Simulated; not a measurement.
# Single-point calculation of CsSc

System: CsSc (P6/mmm, 6 atoms in the cell).
Method: DFT, PBE, dispersion d3bjatm, plane waves, PAW, no spin polarisation.

The structure was built on a prototype by a generator; it need not be a known phase. Figures and captions count atoms from 1; the log counts them from 0 in places.

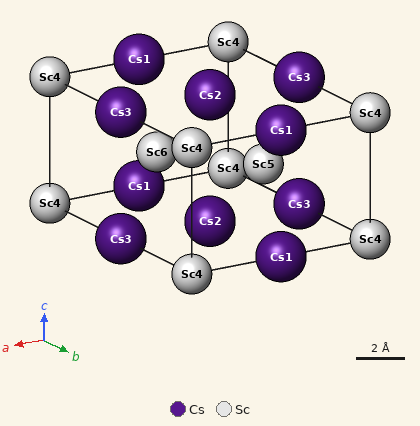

Fig. 1: The structure as given in the input (spheres-only view of the cell of the calculation, seen at an oblique angle; atoms are numbered from 1 in the order of the input).

**Input file**
```yaml
crystal:
  lattice:
    - [7.9238838533, 0.0, 0.0]
    - [-3.9619419267, 6.8622847135, 0.0]
    - [0.0, 0.0, 6.4825782594]
  atoms:
    - { symbol: Cs, position: [0.5, 0.0, 0.0] }
    - { symbol: Cs, position: [0.5, 0.5, 0.0] }
    - { symbol: Cs, position: [0.0, 0.5, 0.0] }
    - { symbol: Sc, position: [0.0, 0.0, 0.0] }
    - { symbol: Sc, position: [0.3333333333, 0.6666666667, 0.5] }
    - { symbol: Sc, position: [0.6666666667, 0.3333333333, 0.5] }
basis:
  ecutwfc: 420
kpoints:
  mp_grid: { grid: [6, 6, 6] }
hamiltonian:
  xc: pbe
  pseudopotentials: { kind: paw, source: dft }
  dispersion: d3bjatm
scf:
  occupations: { method: gaussian, width: 0.1 }
output:
  forces: true
  eigenvalues: true
  stress: true
```

Hardware: 1 thread of Intel Xeon (Granite Rapids), 192 GiB of memory available, shared host.

Command:
```bash
dft run input.yaml --threads 1 --pin off --max-ram 2560MiB --backend cpu --events-out ev --progress --plain --runs-dir out
```

**What the program printed**
```
Warning: basis.ecutwfc = 420 eV is below the records' recommended 610 eV, and the density's cutoff is lower with it unless basis.ecutrho_ratio is high enough to keep the records' density cutoff: compare with a run at a higher cutoff
band count auto-derived: 37, from the close of a first SCF at 36 (N_el = 60.0; filled up to band 30; 36 by the electrons, moments and atoms)
Engine: dft, x86_64-unknown-linux-gnu
Pseudopotentials: kind: paw
Pseudopotential: Cs, paw, valence charge 9, recommended cutoff 520 eV (normal), Cs.paw
Pseudopotential: Sc, paw, valence charge 11, recommended cutoff 610 eV (normal), Sc.paw
Functional definition: PBE
  parameter kappa = 0.804
  parameter beta = 0.06672455060314922
  exchange = pbe_x(kappa = kappa, mu = beta*pi^2/3)
  correlation = pbe_c(beta = beta)
Crystal: 6 atoms, lattice volume = 352.496 Å³
Basis set: ecut = 420 eV, 6939 PW (Γ), exchange–correlation on 108×108×90 points (8 copies of the dense FFT grid, shifted against one another)
Bands: 36, of which v1, the nominal top of the filled ones, is band 30 counted from 1 (29 counted from 0)
Symmetry: 24 space group operations
Space group: P6/mmm (ITA 191), of the structure as read, at distance tolerance 7.1e-5 Å
k-points: 28 of 216
Non-local potential: Cs, projectors of the file, l = 0: 3, l = 1: 2, l = 2: 2, l = 3: 3
Non-local potential: Sc, projectors of the file, l = 0: 2, l = 1: 2, l = 2: 2, l = 3: 1
PAW form: soft (Blöchl's): semilocal exchange-correlation on the pseudo side does not see the compensation charge
PAW one-centre angular grid: Cs, 194 points (default); XC on 64 Gauss nodes
PAW one-centre angular grid: Sc, 590 points (default); XC on 64 Gauss nodes
Initial density: superposition of atomic densities (chi_scale 0.1, normalization cell, long waves kept (reshape's long-wave potential 0.00 eV rms))
Initial wavefunctions: pseudopotential atomic-orbital guess
Functional: x = pbe(κ = 0.804, μ = 0.2195149727645171), c = pbe(β = 0.06672455060314922)
SCF iter   1: F=—  HF=-23488.162673 eV  |F-HF|=—  |Δ(HF+E_count)|=         —  Δρ=3.19e-2  dr2=9.27e0  ethr=3.10e-3  ⟨swp⟩=24.7  Hψ=9961  notcnv=0
preconditioner: auto → LDOS  [metal: Δε(μ)=0.009 eV  Ē_g=1.305 eV  σ=0.100 eV  W_gap=0.05  n_scr=46 (ndim 8)  ℏωp=6.9 eV  f_vac=0.027  D(μ)=14.85/eV (n_scr^D=136)  β→1.0]
SCF iter   2: F=—  HF=-23486.516893 eV  |F-HF|=—  |Δ(HF+E_count)|=    1.65e0  Δρ=1.30e-2  dr2=6.07e-1  ethr=3.10e-3  ⟨swp⟩=9.5  Hψ=3443  notcnv=0  defer=7
SCF iter   3: F=—  HF=-23486.710414 eV  |F-HF|=—  |Δ(HF+E_count)|=   1.94e-1  Δρ=8.16e-3  dr2=4.56e-1  ethr=1.01e-3  ⟨swp⟩=6.8  Hψ=2808  notcnv=0  defer=3
SCF iter   4: F=—  HF=-23486.669159 eV  |F-HF|=—  |Δ(HF+E_count)|=   4.13e-2  Δρ=3.05e-3  dr2=3.78e-2  ethr=7.60e-4  ⟨swp⟩=5.6  Hψ=1799  notcnv=0  defer=1
SCF iter   5: F=—  HF=-23486.674792 eV  |F-HF|=—  |Δ(HF+E_count)|=   5.63e-3  Δρ=9.93e-4  dr2=7.70e-3  ethr=6.30e-5  ⟨swp⟩=5.5  Hψ=2443  notcnv=0
SCF iter   6: F=—  HF=-23486.675656 eV  |F-HF|=—  |Δ(HF+E_count)|=   8.64e-4  Δρ=3.96e-4  dr2=1.06e-3  ethr=1.28e-5  ⟨swp⟩=4.0  Hψ=2099  notcnv=0
SCF iter   7: F=—  HF=-23486.675692 eV  |F-HF|=—  |Δ(HF+E_count)|=   3.58e-5  Δρ=2.26e-4  dr2=3.00e-4  ethr=1.77e-6  ⟨swp⟩=4.1  Hψ=1918  notcnv=0
SCF iter   8: F=—  HF=-23486.675703 eV  |F-HF|=—  |Δ(HF+E_count)|=   1.13e-5  Δρ=5.32e-5  dr2=1.42e-5  ethr=4.99e-7  ⟨swp⟩=4.6  Hψ=1980  notcnv=0
SCF iter   9: F=—  HF=-23486.675848 eV  |F-HF|=—  |Δ(HF+E_count)|=   1.45e-4  Δρ=3.50e-5  dr2=7.96e-6  ethr=2.37e-8  ⟨swp⟩=6.5  Hψ=3129  notcnv=0
SCF iter  10: F=—  HF=-23486.675847 eV  |F-HF|=—  |Δ(HF+E_count)|=   4.58e-7  Δρ=1.78e-5  dr2=2.26e-6  ethr=1.33e-8  ⟨swp⟩=3.0  Hψ=1517  notcnv=0
SCF iter  11: F=-23486.675847 eV  HF=-23486.675847 eV  |F-HF|=6.32e-8  |Δ(HF+E_count)|=   6.22e-8  Δρ=2.90e-6  dr2=7.76e-8  ethr=1.67e-10  ⟨swp⟩=29.1  Hψ=11673  notcnv=0
SCF 1, on 36 bands, converged in 11 iterations: F = -23486.675847 eV; the run's SCF on all bands comes behind
  greatest PAW one-centre occupation: 0.919 electrons in one spin orbital (limit 2), on the Sc atom at site 3 (counted from 0), in its partial waves of l = 0
The result of the SCF on 36 bands, without a stress, told ahead of the SCF on all bands, whose result is the run's:
SCF converged after 11 iterations
Free energy (F): -23486.675847 eV
Harris-Foulkes:  -23486.675847 eV  (|F-HF|=6.32e-8)
Internal energy: -23486.537789 eV  (E = F + TS)
E sigma→0 (E₀):  -23486.606818 eV
Entropy (-TS):   -0.138058 eV (-23.010 meV/atom)
Fermi energy:    4.063701 eV
--- Per-component energies (eV) ---
  E_band       = -922.464519
  E_kinetic    = 1609.746871
  E_local      = -5445.634492  (includes V_loc(G=0)·N_el)
  E_nonlocal   = 730.363214
  E_hartree    = 1710.245049
  E_xc         = -815.859692
  E_vxc        = -917.345181  (∫ρ·V_xc dr)
  E_paw        = -18188.951344  (= ΣΔE_a)
  E_vpaw       = -320.090651  (= ΣTr[D̂ρ^β])
  E_aug_tail   = 0.000014  (compensation charges beyond the density's cutoff)
  E_ewald      = -3085.507246
  E_disp       = -0.940163  (pairwise vdW)
  E_smearing   = -0.138058  (= −TS)
  E_closure    = -0.000000  (closes the sum)
  Σ components = -23486.675847   (vs F -23486.675847, Δ=0.00e0)
--- Forces (eV/Å), atoms counted from 1 ---
  atom   1  Cs     0.00000000     0.00000000     0.00000000
  atom   2  Cs     0.00000000     0.00000000     0.00000000
  atom   3  Cs     0.00000000     0.00000000     0.00000000
  atom   4  Sc    -0.00000000     0.00000000     0.00000000
  atom   5  Sc     0.00000000    -0.00000000     0.00000000
  atom   6  Sc     0.00000000     0.00000000     0.00000000
  max |Σ_I F_I| component: 1.85e-17 eV/Å
--- Band table (eV; the first three rows and the last of 28) ---
  k-point 0: bands = ["-47.0901", "-47.0374", "-47.0372", "-25.7509", "-25.6652", "-25.6652", "-25.6596", "-25.6596", "-25.6570", "-25.6570", "-25.5820", "-25.5820", "-19.0061", "-18.8411", "-18.8411", "-6.7797", "-6.1929", "-6.1929", "-5.9016", "-5.6421", "-5.6421", "-5.3911", "-5.2693", "-5.2693", "1.3404", "2.7412", "3.6855", "3.8257", "3.8257", "4.0630", "4.0630", "4.1227", "4.1227", "4.1870", "4.3899", "4.3899"]
  k-point 1: bands = ["-47.0901", "-47.0374", "-47.0372", "-25.7506", "-25.6648", "-25.6648", "-25.6591", "-25.6591", "-25.6568", "-25.6568", "-25.5818", "-25.5816", "-19.0059", "-18.8412", "-18.8412", "-6.7763", "-6.1927", "-6.1927", "-5.9132", "-5.6444", "-5.6444", "-5.3909", "-5.2694", "-5.2694", "1.4886", "2.7632", "3.5638", "3.6937", "3.8281", "3.8281", "3.9874", "3.9874", "4.1633", "4.1633", "4.4527", "4.4527"]
  k-point 2: bands = ["-47.0901", "-47.0374", "-47.0372", "-25.7503", "-25.6646", "-25.6646", "-25.6588", "-25.6588", "-25.6566", "-25.6566", "-25.5819", "-25.5811", "-19.0053", "-18.8412", "-18.8412", "-6.7695", "-6.1925", "-6.1925", "-5.9363", "-5.6490", "-5.6490", "-5.3906", "-5.2696", "-5.2696", "1.8778", "2.7275", "3.0863", "3.7478", "3.8264", "3.8264", "3.8729", "3.8729", "4.2671", "4.2671", "4.4801", "4.4801"]
  k-point 27: bands = ["-47.0901", "-47.0373", "-47.0373", "-25.7508", "-25.6649", "-25.6649", "-25.6594", "-25.6581", "-25.6581", "-25.6567", "-25.5820", "-25.5820", "-18.9243", "-18.9243", "-18.8415", "-6.2354", "-6.2354", "-6.0389", "-5.8044", "-5.8044", "-5.6566", "-5.6566", "-5.6528", "-5.4867", "2.9500", "2.9500", "3.1943", "3.6945", "3.9921", "3.9921", "4.0991", "4.0991", "4.2577", "4.3087", "4.3087", "4.3606"]
Bands: 37, of which v1, the nominal top of the filled ones, is band 30 counted from 1 (29 counted from 0)
Initial density: handed on by an earlier stage of this run
iter 1 solved again at ethr=2.12e-6 eV; its pass at ethr=3.10e-3 eV (dr2=1.27e-3 eV) is discarded
SCF iter   1: F=—  HF=-23486.675669 eV  |F-HF|=—  |Δ(HF+E_count)|=         —  Δρ=6.42e-6  dr2=4.38e-7  ethr=2.12e-6  ⟨swp⟩=9.5  Hψ=13488  notcnv=0
eigensolver tolerance schedule: the retry pair's looser diagonalisation over-reported the residual by 2907.60 of it (diagonalisation noise at an unbounded share of the residual, at the tolerance the schedule requests for it); recorded, not acted on — ethr = c·dr2/N_el stays at c = 1.0e-1
preconditioner: auto → LDOS  [metal: Δε(μ)=0.006 eV  Ē_g=6.463 eV  σ=0.100 eV  W_gap=0.03  n_scr=46 (ndim 8)  ℏωp=10.8 eV  f_vac=0.016  D(μ)=27.61/eV (n_scr^D=294)  β→1.0]
SCF iter   2: F=—  HF=-23486.675847 eV  |F-HF|=—  |Δ(HF+E_count)|=   1.78e-4  Δρ=7.49e-6  dr2=3.37e-7  ethr=7.29e-10  ⟨swp⟩=9.6  Hψ=5267  notcnv=0
SCF iter   3: F=-23486.675847 eV  HF=-23486.675847 eV  |F-HF|=4.24e-8  |Δ(HF+E_count)|=   8.87e-8  Δρ=2.65e-6  dr2=4.88e-8  ethr=1.67e-10  ⟨swp⟩=21.5  Hψ=8602  notcnv=0
SCF 2 converged in 3 iterations: F = -23486.675847 eV  dr2 = 4.88e-8
```

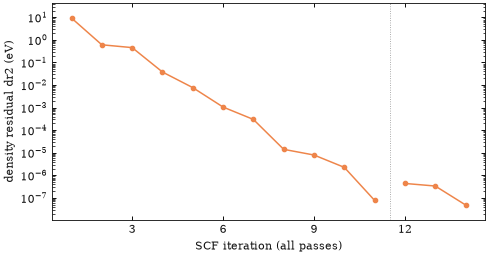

Fig. 2: Convergence of the self-consistent field: density residual dr2 against the SCF iteration. The dotted line parts a first SCF on fewer bands from the closing SCF on all bands, which starts from the first one's density. The passes take 11 and 3 iterations.

```
SCF converged after 14 iterations (11 of them on 36 bands)
Free energy (F): -23486.675847 eV
Harris-Foulkes:  -23486.675847 eV  (|F-HF|=4.24e-8)
Internal energy: -23486.537791 eV  (E = F + TS)
E sigma→0 (E₀):  -23486.606819 eV
Entropy (-TS):   -0.138056 eV (-23.009 meV/atom)
Fermi energy:    4.063701 eV
--- Per-component energies (eV) ---
  E_band       = -922.467642
  E_kinetic    = 1609.747801
  E_local      = -5445.635984  (includes V_loc(G=0)·N_el)
  E_nonlocal   = 730.363158
  E_hartree    = 1710.246507
  E_xc         = -815.859981
  E_vxc        = -917.345487  (∫ρ·V_xc dr)
  E_paw        = -18188.951897  (= ΣΔE_a)
  E_vpaw       = -320.091152  (= ΣTr[D̂ρ^β])
  E_aug_tail   = 0.000014  (compensation charges beyond the density's cutoff)
  E_ewald      = -3085.507246
  E_disp       = -0.940163  (pairwise vdW)
  E_smearing   = -0.138056  (= −TS)
  E_closure    = -0.000000  (closes the sum)
  Σ components = -23486.675847   (vs F -23486.675847, Δ=0.00e0)
--- Forces (eV/Å), atoms counted from 1 ---
  atom   1  Cs     0.00000000     0.00000000     0.00000000
  atom   2  Cs    -0.00000000     0.00000000     0.00000000
  atom   3  Cs    -0.00000000    -0.00000000     0.00000000
  atom   4  Sc    -0.00000000    -0.00000000     0.00000000
  atom   5  Sc    -0.00000000    -0.00000000     0.00000000
  atom   6  Sc     0.00000000     0.00000000     0.00000000
  max |Σ_I F_I| component: 1.85e-17 eV/Å
--- Stress (GPa, compression-positive) ---
       -0.434465      -0.000000       0.000000
        0.000000      -0.434465       0.000000
        0.000000       0.000000      -0.427783
  P = ⅓ Tr σ = -0.4322 GPa (-4.322 kbar)
--- Band table (eV; the first three rows and the last of 28) ---
  k-point 0: bands = ["-47.0901", "-47.0374", "-47.0373", "-25.7509", "-25.6652", "-25.6652", "-25.6597", "-25.6597", "-25.6570", "-25.6570", "-25.5821", "-25.5820", "-19.0063", "-18.8413", "-18.8413", "-6.7798", "-6.1930", "-6.1930", "-5.9017", "-5.6422", "-5.6422", "-5.3912", "-5.2694", "-5.2694", "1.3404", "2.7412", "3.6855", "3.8257", "3.8257", "4.0630", "4.0630", "4.1227", "4.1227", "4.1870", "4.3899", "4.3899", "4.4668"]
  k-point 1: bands = ["-47.0901", "-47.0374", "-47.0372", "-25.7506", "-25.6648", "-25.6648", "-25.6592", "-25.6592", "-25.6568", "-25.6568", "-25.5818", "-25.5817", "-19.0060", "-18.8413", "-18.8413", "-6.7764", "-6.1928", "-6.1928", "-5.9133", "-5.6445", "-5.6445", "-5.3910", "-5.2695", "-5.2695", "1.4886", "2.7632", "3.5637", "3.6937", "3.8281", "3.8281", "3.9874", "3.9874", "4.1633", "4.1633", "4.4527", "4.4527", "4.5404"]
  k-point 2: bands = ["-47.0901", "-47.0374", "-47.0372", "-25.7503", "-25.6646", "-25.6646", "-25.6588", "-25.6588", "-25.6566", "-25.6566", "-25.5819", "-25.5811", "-19.0055", "-18.8413", "-18.8413", "-6.7697", "-6.1926", "-6.1926", "-5.9364", "-5.6491", "-5.6491", "-5.3907", "-5.2698", "-5.2698", "1.8778", "2.7275", "3.0863", "3.7478", "3.8264", "3.8264", "3.8729", "3.8729", "4.2671", "4.2671", "4.4801", "4.4801", "4.5750"]
  k-point 27: bands = ["-47.0901", "-47.0373", "-47.0373", "-25.7508", "-25.6649", "-25.6649", "-25.6594", "-25.6581", "-25.6581", "-25.6568", "-25.5820", "-25.5820", "-18.9245", "-18.9245", "-18.8416", "-6.2355", "-6.2355", "-6.0390", "-5.8045", "-5.8045", "-5.6567", "-5.6567", "-5.6529", "-5.4868", "2.9500", "2.9500", "3.1943", "3.6945", "3.9921", "3.9921", "4.0991", "4.0991", "4.2577", "4.3087", "4.3087", "4.3606", "4.3606"]
```

**Results in brief**

| quantity | value |
| --- | --- |
| outcome | converged |
| space group (tolerance 0.01 Å) | P6/mmm (191) |
| electrons treated | 60 |
| free energy | −23486.6758 eV |
| Fermi energy | 4.064 eV |
| gap on the k-point mesh | none (metallic) |
| pressure | −0.43 GPa |
| largest force (length of the vector) | under 0.001 eV/Å |
| wall time | 41 s |
| peak memory | 0.67 GiB |

**Remarks**

Settings chosen away from the usual ones: hamiltonian.pseudopotentials set to {"kind": "paw", "source": "dft"}; hamiltonian.dispersion set to d3bjatm. These settings are looser than, or depart from, a standard set-up, so the numbers are not reference values for this system. The program warns: the cutoff is below the recommended one.
